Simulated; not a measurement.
## Rb on Al(100): change of the work function

How does Rb on the hollow site change the work function of Al(100) as the layer fills?

Method: plane-wave DFT, LDA, built-in PAW, in the first sound run; inputs show where later runs differ.

## (1) Starting point

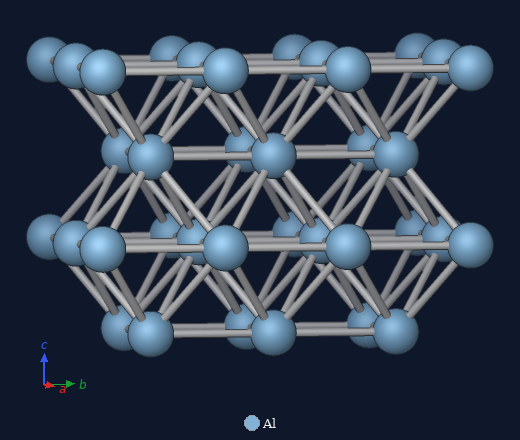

Start, viewed from the side, with the c axis up; aluminium light blue. 2×3×1 cells are drawn. Some periodic images of atoms are drawn too.

The cell holds 4 atoms: 4 Al. Cell: a = 2.864 Å, b = 2.864 Å, c = 24.075 Å, α = 90.0°, β = 90.0°, γ = 90.0°. Vacuum lies along c.

## (2) The clean slab

The bare slab comes first, as the zero from which every change is counted. The two lowest layers are held at bulk places and the upper ones relax. The dipole correction removes the false field that a one-sided slab makes across the periodic vacuum, so each face gets a flat vacuum level of its own.

The input, input.yaml:

```yaml
crystal:
  lattice:
    - [2.8637824638, 0.0, 0.0]
    - [0.0, 2.8637824638, 0.0]
    - [0.0, 0.0, 24.075]
  atoms:
    - { symbol: Al, position: [0.5, 0.5, 0.3738317757] }
    - { symbol: Al, position: [0.0, 0.0, 0.4579439252] }
    - { symbol: Al, position: [0.5, 0.5, 0.5420560748] }
    - { symbol: Al, position: [0.0, 0.0, 0.6261682243] }
kpoints:
  mp_grid: { grid: [10, 10, 1] }
hamiltonian:
  xc: lda
scf:
  occupations: { method: fermi_dirac, width: 0.1 }
  convergence: { dr2_threshold: 1.0e-08 }
efield:
  axis: 3
  dipole_correction: true
  ramp_position: 0.97
  ramp_width: 0.06
relax:
  f_tol: 0.02
  max_steps: 60
  constraints: [{ sites: [0, 1] }]
output:
  write_potential: true
  write_density: true
  volumetric_format: npy
```

Launch:

```console
> dft run input.yaml --threads 2 --pin off --max-ram 3072MiB --backend cpu --events-out ev --progress --plain --runs-dir out
```

Numbers of over 12 decimals in the logs are rounded to 6 here.

The program printed:

```text
Engine: dft, aarch64-unknown-linux-gnu
Pseudopotentials: kind: paw
Pseudopotential: Al, paw, valence charge 3, recommended cutoff 420 eV (normal), Al.paw
Functional definition: SPW92
  exchange = slater_x
  correlation = pw_c
Crystal: 4 atoms, lattice volume = 197.445 Å³
Basis set: ecut = 420 eV, 3877 PW (Γ)
Bands: 10, of which v1, the nominal top of the filled ones, is band 6 counted from 1 (5 counted from 0)
Symmetry: 8 space group operations
k-points: 21 of 100
Non-local potential: Al, projectors of the file, l = 0: 2, l = 1: 2, l = 2: 1
PAW form: soft (Blöchl's): semilocal exchange-correlation on the pseudo side does not see the compensation charge
PAW frozen core: Al, regenerated for the run's functional, and the local potential with it (the file was generated under x = pbe(κ = 0.804, μ = 0.219515), c = pbe(β = 0.066725))
PAW one-centre angular grid: Al, 110 points (default); XC on 64 Gauss nodes
Initial density: superposition of atomic densities (neutral atoms: chi_scale 0, normalization atom), corrected by the library's trained network
Initial wavefunctions: pseudopotential atomic-orbital guess
Functional: x = slater, c = lda
SCF iter   1: F=—  HF=-2050.324683 eV  |F-HF|=—  |Δ(HF+E_count)|=         —  Δρ=2.12e-3  dr2=1.22e-2  ethr=1.77e-3  p=0.000 e·Å  D=4.85e-14 V/Å  ΔV_dip=-0.00 eV  dr2_dipole=1.69e-8  V_vac-E_F(+/−)=4.39/4.39 eV  ⟨swp⟩=8.0  Hψ=1861  notcnv=0
efield: sawtooth ramp at fractional position 0.9700 (set: `efield.ramp_position`, or a place that a band, a saddle search or an elastic batch's reference lends), width 0.0600; the density the first Hamiltonian is built on has a dipole p = 0.000 e·Å; the dipole correction subtracts the counter field D = 4.85e-14 V/Å, which shifts the + side's vacuum level by -0.00 eV against the − side's; the planar-averaged density in the ramp window peaks in size at 7.4e-6 e/Å³
preconditioner: auto → LDOS  [metal: Δε(μ)=0.079 eV  Ē_g=6.190 eV  σ=0.100 eV  W_gap=0.19  n_scr=12 (ndim 8)  ℏωp=9.2 eV  f_vac=0.539  D(μ)=2.29/eV (n_scr^D=10)  β→1.0]
SCF iter   2: F=—  HF=-2050.321383 eV  |F-HF|=—  |Δ(HF+E_count)|=   3.30e-3  Δρ=5.23e-4  dr2=6.59e-4  ethr=1.01e-4  p=0.000 e·Å  D=2.45e-5 V/Å  ΔV_dip=-0.00 eV  dr2_dipole=2.43e-8  V_vac-E_F(+/−)=4.50/4.50 eV  ⟨swp⟩=2.4  Hψ=517  notcnv=0
SCF iter   3: F=—  HF=-2050.321613 eV  |F-HF|=—  |Δ(HF+E_count)|=   2.31e-4  Δρ=1.70e-4  dr2=2.01e-4  ethr=5.49e-6  p=0.000 e·Å  D=2.95e-6 V/Å  ΔV_dip=-0.00 eV  dr2_dipole=8.56e-10  V_vac-E_F(+/−)=4.51/4.51 eV  ⟨swp⟩=2.3  Hψ=357  notcnv=0
SCF iter   4: F=—  HF=-2050.321595 eV  |F-HF|=—  |Δ(HF+E_count)|=   1.85e-5  Δρ=4.08e-5  dr2=8.44e-6  ethr=1.68e-6  p=0.000 e·Å  D=2.50e-7 V/Å  ΔV_dip=-0.00 eV  dr2_dipole=1.17e-10  V_vac-E_F(+/−)=4.50/4.50 eV  ⟨swp⟩=2.1  Hψ=328  notcnv=0
SCF iter   5: F=—  HF=-2050.321595 eV  |F-HF|=—  |Δ(HF+E_count)|=   2.20e-7  Δρ=9.42e-6  dr2=5.25e-7  ethr=7.03e-8  p=-0.000 e·Å  D=-1.24e-7 V/Å  ΔV_dip=0.00 eV  dr2_dipole=3.92e-12  V_vac-E_F(+/−)=4.50/4.50 eV  ⟨swp⟩=2.5  Hψ=344  notcnv=0
SCF iter   6: F=-2050.321595 eV  HF=-2050.321595 eV  |F-HF|=1.13e-8  |Δ(HF+E_count)|=   9.66e-8  Δρ=1.69e-6  dr2=9.82e-9  ethr=8.33e-11  p=-0.000 e·Å  D=-1.75e-7 V/Å  ΔV_dip=0.00 eV  dr2_dipole=1.53e-14  V_vac-E_F(+/−)=4.50/4.50 eV  ⟨swp⟩=8.7  Hψ=1665  notcnv=0
SCF 1 converged in 6 iterations: F = -2050.321595 eV  dr2 = 9.82e-9
  greatest PAW one-centre occupation: 0.488 electrons in one spin orbital (limit 2), on the Al atom at site 3 (counted from 0), in its partial waves of l = 0
relax step   1: F+E_penalty+E_count = -2050.32159524 eV  Δ(F+E_penalty+E_count) = +0.000e0 eV  max|allowed force component| = 1.003e-1 eV/Å  Δτ_max = 0.0000 Å  (6 SCF iters, accepted)
Initial density: handed on by an earlier stage of this run
Initial wavefunctions: those handed on with the density
iter 1 solved again at ethr=1.45e-4 eV; its pass at ethr=3.10e-3 eV (dr2=1.74e-2 eV) is discarded
SCF iter   1: F=—  HF=-2050.325700 eV  |F-HF|=—  |Δ(HF+E_count)|=         —  Δρ=9.12e-4  dr2=1.74e-2  ethr=1.45e-4  p=-0.000 e·Å  D=-1.78e-7 V/Å  ΔV_dip=0.00 eV  dr2_dipole=2.37e-3  V_vac-E_F(+/−)=4.49/4.49 eV  ⟨swp⟩=1.4  Hψ=1287  notcnv=0
efield: sawtooth ramp at fractional position 0.9700 (set: `efield.ramp_position`, or a place that a band, a saddle search or an elastic batch's reference lends), width 0.0600; the density the first Hamiltonian is built on has a dipole p = -0.000 e·Å; the dipole correction subtracts the counter field D = -1.78e-7 V/Å, which shifts the + side's vacuum level by +0.00 eV against the − side's; the planar-averaged density in the ramp window peaks in size at 9.6e-8 e/Å³
preconditioner: auto → LDOS  [metal: Δε(μ)=0.132 eV  Ē_g=6.150 eV  σ=0.100 eV  W_gap=0.29  n_scr=12 (ndim 8)  ℏωp=9.2 eV  f_vac=0.534  D(μ)=2.19/eV (n_scr^D=10)  β→1.0]
SCF iter   2: F=—  HF=-2050.323843 eV  |F-HF|=—  |Δ(HF+E_count)|=   1.86e-3  Δρ=2.67e-4  dr2=1.47e-3  ethr=1.45e-4  p=-0.000 e·Å  D=-1.16e-4 V/Å  ΔV_dip=0.00 eV  dr2_dipole=3.85e-4  V_vac-E_F(+/−)=4.50/4.49 eV  ⟨swp⟩=2.0  Hψ=274  notcnv=0
SCF iter   3: F=—  HF=-2050.323789 eV  |F-HF|=—  |Δ(HF+E_count)|=   5.46e-5  Δρ=8.39e-5  dr2=4.08e-5  ethr=1.22e-5  p=0.000 e·Å  D=8.45e-6 V/Å  ΔV_dip=-0.00 eV  dr2_dipole=5.66e-6  V_vac-E_F(+/−)=4.49/4.49 eV  ⟨swp⟩=1.9  Hψ=299  notcnv=0
SCF iter   4: F=—  HF=-2050.323800 eV  |F-HF|=—  |Δ(HF+E_count)|=   1.08e-5  Δρ=2.28e-5  dr2=5.05e-6  ethr=3.40e-7  p=-0.000 e·Å  D=-1.34e-5 V/Å  ΔV_dip=0.00 eV  dr2_dipole=2.13e-7  V_vac-E_F(+/−)=4.49/4.49 eV  ⟨swp⟩=2.5  Hψ=355  notcnv=0
SCF iter   5: F=—  HF=-2050.323800 eV  |F-HF|=—  |Δ(HF+E_count)|=   7.79e-7  Δρ=5.22e-6  dr2=6.76e-7  ethr=4.21e-8  p=0.000 e·Å  D=2.15e-5 V/Å  ΔV_dip=-0.00 eV  dr2_dipole=9.45e-8  V_vac-E_F(+/−)=4.49/4.49 eV  ⟨swp⟩=2.2  Hψ=331  notcnv=0
SCF iter   6: F=—  HF=-2050.323800 eV  |F-HF|=—  |Δ(HF+E_count)|=   4.88e-8  Δρ=1.32e-6  dr2=3.13e-8  ethr=5.63e-9  p=0.000 e·Å  D=3.44e-5 V/Å  ΔV_dip=-0.00 eV  dr2_dipole=1.16e-8  V_vac-E_F(+/−)=4.49/4.49 eV  ⟨swp⟩=1.8  Hψ=265  notcnv=0
SCF iter   7: F=-2050.323800 eV  HF=-2050.323800 eV  |F-HF|=3.05e-10  |Δ(HF+E_count)|=   9.85e-9  Δρ=2.52e-7  dr2=5.15e-10  ethr=8.33e-11  p=0.000 e·Å  D=3.60e-5 V/Å  ΔV_dip=-0.00 eV  dr2_dipole=9.35e-11  V_vac-E_F(+/−)=4.49/4.49 eV  ⟨swp⟩=9.1  Hψ=1396  notcnv=0
SCF 2 converged in 7 iterations: F = -2050.323800 eV  dr2 = 5.15e-10
relax step   2: F+E_penalty+E_count = -2050.32380041 eV  Δ(F+E_penalty+E_count) = -2.205e-3 eV  max|allowed force component| = 2.091e-2 eV/Å  Δτ_max = 0.0554 Å  (7 SCF iters, accepted)
SCF iter   1: F=—  HF=-2050.324053 eV  |F-HF|=—  |Δ(HF+E_count)|=         —  Δρ=2.04e-4  dr2=8.54e-4  ethr=7.91e-5  p=0.000 e·Å  D=3.60e-5 V/Å  ΔV_dip=-0.00 eV  dr2_dipole=1.26e-4  V_vac-E_F(+/−)=4.49/4.49 eV  ⟨swp⟩=2.1  Hψ=747  notcnv=0
efield: sawtooth ramp at fractional position 0.9700 (set: `efield.ramp_position`, or a place that a band, a saddle search or an elastic batch's reference lends), width 0.0600; the density the first Hamiltonian is built on has a dipole p = 0.000 e·Å; the dipole correction subtracts the counter field D = 3.60e-5 V/Å, which shifts the + side's vacuum level by -0.00 eV against the − side's; the planar-averaged density in the ramp window peaks in size at 2.0e-7 e/Å³
preconditioner: auto → LDOS  [metal: Δε(μ)=0.064 eV  Ē_g=6.165 eV  σ=0.100 eV  W_gap=0.16  n_scr=12 (ndim 8)  ℏωp=9.2 eV  f_vac=0.535  D(μ)=2.24/eV (n_scr^D=10)  β→1.0]
SCF iter   2: F=—  HF=-2050.323958 eV  |F-HF|=—  |Δ(HF+E_count)|=   9.53e-5  Δρ=5.97e-5  dr2=6.58e-5  ethr=7.11e-6  p=0.000 e·Å  D=7.91e-5 V/Å  ΔV_dip=-0.00 eV  dr2_dipole=1.56e-5  V_vac-E_F(+/−)=4.49/4.49 eV  ⟨swp⟩=1.8  Hψ=427  notcnv=0
SCF iter   3: F=—  HF=-2050.323954 eV  |F-HF|=—  |Δ(HF+E_count)|=   3.69e-6  Δρ=1.91e-5  dr2=2.74e-6  ethr=5.48e-7  p=0.000 e·Å  D=2.41e-6 V/Å  ΔV_dip=-0.00 eV  dr2_dipole=2.95e-7  V_vac-E_F(+/−)=4.49/4.49 eV  ⟨swp⟩=1.8  Hψ=302  notcnv=0
SCF iter   4: F=—  HF=-2050.323956 eV  |F-HF|=—  |Δ(HF+E_count)|=   1.57e-6  Δρ=3.26e-6  dr2=9.00e-8  ethr=2.28e-8  p=0.000 e·Å  D=1.68e-5 V/Å  ΔV_dip=-0.00 eV  dr2_dipole=3.05e-9  V_vac-E_F(+/−)=4.49/4.49 eV  ⟨swp⟩=2.2  Hψ=340  notcnv=0
SCF iter   5: F=—  HF=-2050.323956 eV  |F-HF|=—  |Δ(HF+E_count)|=   1.95e-8  Δρ=8.10e-7  dr2=1.10e-8  ethr=8.33e-11  p=0.000 e·Å  D=1.50e-5 V/Å  ΔV_dip=-0.00 eV  dr2_dipole=1.80e-9  V_vac-E_F(+/−)=4.49/4.49 eV  ⟨swp⟩=10.0  Hψ=1493  notcnv=0
SCF iter   6: F=-2050.323956 eV  HF=-2050.323956 eV  |F-HF|=4.83e-10  |Δ(HF+E_count)|=   3.02e-9  Δρ=2.28e-7  dr2=7.69e-10  ethr=8.33e-11  p=0.000 e·Å  D=1.49e-5 V/Å  ΔV_dip=-0.00 eV  dr2_dipole=1.96e-10  V_vac-E_F(+/−)=4.49/4.49 eV  ⟨swp⟩=8.0  Hψ=1232  notcnv=0
SCF 3 converged in 6 iterations: F = -2050.323956 eV  dr2 = 7.69e-10
relax step   3: F+E_penalty+E_count = -2050.32395576 eV  Δ(F+E_penalty+E_count) = -1.554e-4 eV  max|allowed force component| = 2.590e-3 eV/Å  Δτ_max = 0.0135 Å  (6 SCF iters, accepted)
NSCF: frozen V_eff on 21 k-points
the search or the solves at the SCF's close seem to have found levels that the self-consistency loop had missed (the run counts 1). By its estimate they hold under 1e-12 electrons; where the run keeps them, the occupations were computed again with them
WARN: The output density's exchange-correlation potential varies sharply where the density is thin. Do not read a vacuum level from v_tot or v_xc, or from such a field of the output density. On a cell that repeats whose density bears no net charge and no dipole along the vacuum's axis use v_es (v_loc + v_h of the components); under efield.dipole_correction with no amplitude use v_es + v_field, which holds any externa [...]
SCF converged after 6 iterations
Free energy (F): -2050.323956 eV
Harris-Foulkes:  -2050.323956 eV  (|F-HF|=4.83e-10)
Internal energy: -2050.251519 eV  (E = F + TS)
E sigma→0 (E₀):  -2050.287737 eV
Entropy (-TS):   -0.072437 eV (-18.109 meV/atom)
Fermi energy:    -0.334433 eV
Dipole field:    D = 0.000034 V/Å  (p = 0.000037 e·Å, saw-weighted, corrected)
Work function:   Φ+ = 4.4898 eV   Φ− = 4.4906 eV
Levels:          The Fermi level and band energies are counted from a zero that moves with the ramp; work functions are not
--- Per-component energies (eV) ---
  E_band       = -52.449119
  E_kinetic    = 85.882057
  E_local      = -2744.695559  (includes V_loc(G=0)·N_el)
  E_nonlocal   = 44.398260
  E_hartree    = 1345.267573
  E_xc         = -154.038331
  E_vxc        = -112.894615  (∫ρ·V_xc dr)
  E_paw        = -1772.672843  (= ΣΔE_a)
  E_vpaw       = -15.674268  (= ΣTr[D̂ρ^β])
  E_aug_tail   = -0.000015  (compensation charges beyond the density's cutoff)
  E_efield     = 0.000000  (sawtooth field / dipole correction)
  E_vefield    = -0.000008  (∫n·V_field dr)
  E_ewald      = 1145.384473
  E_core_change = 0.222866  (= ΣΔE_core)
  E_smearing   = -0.072437  (= −TS)
  E_closure    = 0.000000  (closes the sum)
  Σ components = -2050.323956   (vs F -2050.323956, Δ=0.00e0)
--- Forces (eV/Å), atoms counted from 1 ---
  atom   1  Al    -0.00000000     0.00000000    -0.00428680
  atom   2  Al    -0.00000000     0.00000000     0.00112370
  atom   3  Al    -0.00000000     0.00000000     0.00258959
  atom   4  Al     0.00000000     0.00000000     0.00052684
  max |Σ_I F_I| component: 4.67e-5 eV/Å
--- Band table (eV; the first three rows and the last of 21) ---
  k-point 0: bands = ["-10.8948", "-9.5510", "-7.3852", "-4.6116", "-2.2772", "1.0739", "3.1351", "4.1154", "4.3319", "5.3954"]
  k-point 1: bands = ["-10.7154", "-9.3730", "-7.2091", "-4.4364", "-2.1105", "1.2368", "2.8673", "3.3067", "4.0833", "4.2956"]
  k-point 2: bands = ["-10.1785", "-8.8404", "-6.6824", "-3.9131", "-1.6135", "0.1226", "1.3941", "1.7719", "3.4784", "3.8528"]
  k-point 20: bands = ["-2.7522", "-2.7522", "-1.5199", "-1.5199", "-1.4787", "-1.4776", "-0.0990", "-0.0981", "0.5185", "0.5185"]
--- Relaxed structure (3 steps of the walk, 3 accepted, 0 SCFs on fresh bases) ---
  F+E_penalty+E_count = -2050.32395576 eV   max|allowed force component| = 2.590e-3 eV/Å
  atoms:
    - { symbol: Al, position: [0.5, 0.5, 0.373832] }
    - { symbol: Al, position: [0.0, 0.0, 0.457944] }
    - { symbol: Al, position: [0.5, 0.5, 0.543747] }
    - { symbol: Al, position: [0, 0.0, 0.627910] }
```

The job ended after 15 s (2 threads of Arm Neoverse N1, shared host; peak memory 0.33 GiB).

Relaxation path:

| step | energy less that of the first step (eV) | largest force component (eV/Å) |
| --- | --- | --- |
| 1 | 0.0000 | 0.1003 |
| 2 | -0.0022 | 0.0209 |
| 3 | -0.0024 | 0.0026 |

The run keeps the 8 symmetry operations that it works with, so distortions that break them were not tested.

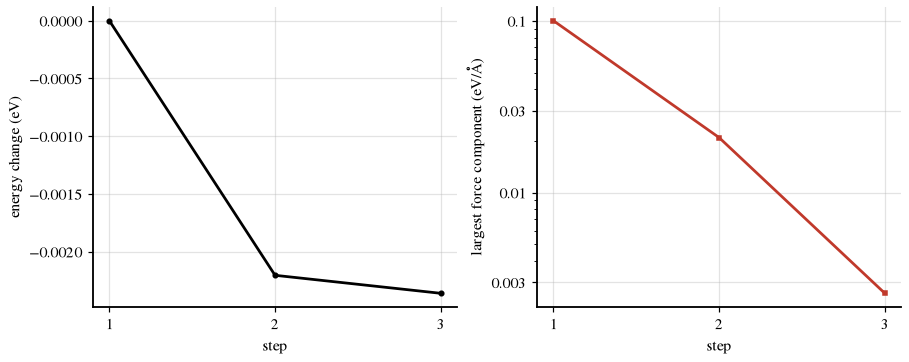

Energy and largest force along the relaxation.

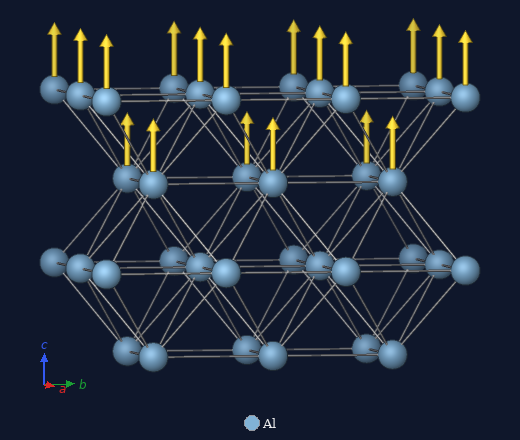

Displacements in the relaxation, exaggerated; the longest in the cell stands for 0.04 Å. 2×3×1 cells are drawn. Some periodic images of atoms are drawn too.

The atoms that moved most (Å):

| atom | dx | dy | dz | length |
| --- | --- | --- | --- | --- |
| Al4 | 0.000 | 0.000 | 0.042 | 0.042 |
| Al3 | 0.000 | 0.000 | 0.041 | 0.041 |

The relaxed structure:

```xyz
4
Lattice="2.8638 0.0000 0.0000 0.0000 2.8638 0.0000 0.0000 0.0000 24.0750" Properties=species:S:1:pos:R:3
Al    1.4319    1.4319    9.0000
Al    0.0000    0.0000   11.0250
Al    1.4319    1.4319   13.0907
Al    0.0000    0.0000   15.1169
```

This step gave:

- energy at zero smearing: -2050.2877 eV
- work function, upper face: 4.490 eV
- dipole along the normal: 3.69e-5 e·Å

Running mean over 2.025 Å of the planar mean; the ramp of the sawtooth is left out. Electron's electrostatic potential energy less the Fermi level against z:

| z (Å) | electron's electrostatic potential energy less the Fermi level (eV) |
| --- | --- |
| 4 | 4.49 |
| 6 | 4.42 |
| 8 | -0.374 |
| 10 | -4.50 |
| 12 | -4.43 |
| 14 | -4.51 |
| 16 | -0.947 |
| 18 | 4.40 |
| 20 | 4.49 |

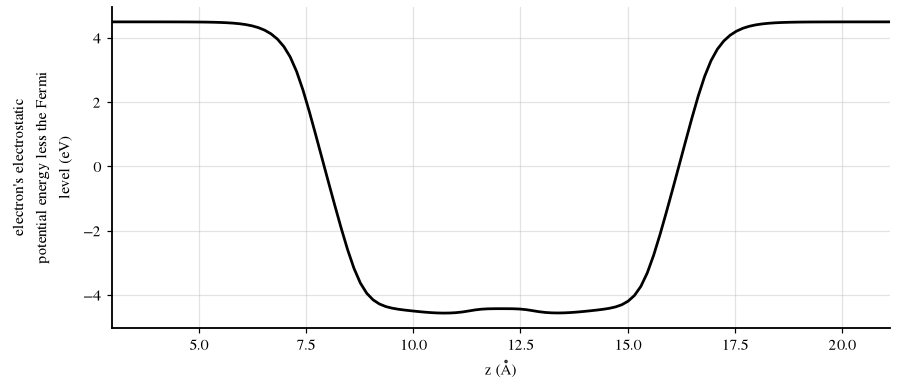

Electron's electrostatic potential energy less the Fermi level against z.

The relaxation took 3 steps and lowered the energy by 0.0024 eV; the largest force on the free atoms ends at 0.0026 eV/Å.

The work function of the upper face is 4.49 eV.

(Continued in part 2 of 6.)

[Logs are printed without paths, hosts, clocks, repeated set-up lines and the standing remarks that a program may print on its own settings, such as how far it seeks lower states.]

[Hosts, paths, dates, database ids (printed as entryN), source tags and the programs' standing remarks are cut or masked in the printed files.]

[Maps of the electrostatic potential energy from the program leave out the sawtooth potential of an applied field or a dipole correction, so their vacuum need not be flat; planar profiles and work functions include it.]
